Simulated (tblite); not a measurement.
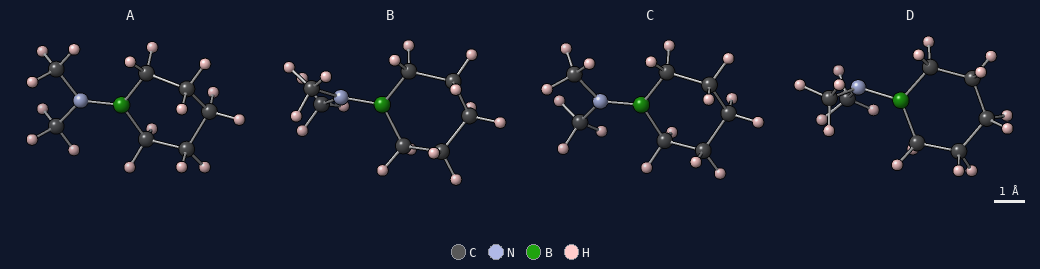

4 geometries from one relaxation of C7H16BN, in shuffled order. Style: ball-and-stick. Shown at a tilt.

All numbers below come from GFN2-xTB geometry optimisation, gas phase (tblite 0.8.0). 

Q: Order the frames from highest to lowest energy.

A: D, B, C, A. They are steps 0, 25, 52, 136, at +52.7 kcal/mol, +16.4 kcal/mol, +2.99 kcal/mol relative to the last. The largest move after the best rigid fit is that of an H atom, 1.73 Å. Largest moves by element: H 1.73 Å, C 1.14 Å, N 0.45 Å, B 0.19 Å. Among the contacts that change: B–N 1.532 → 1.390 Å, C–C 1.456 → 1.524 Å, C–C 1.470 → 1.532 Å, B–C 1.553 → 1.599 Å. Bond angles that change, for instance: C–N–B 112.3° → 125.1°, C–N–B 112.7° → 125.1°, C–C–C 121.1° → 110.1°. Among other motions, torsion angles change about C–C by about 50°, C–C by about 45°, C–C by about 45°. The energy falls by 52.7 kcal/mol in 136 geometry steps. Cost: 1.2 s on 1 thread of Arm Neoverse V1 (shared host).
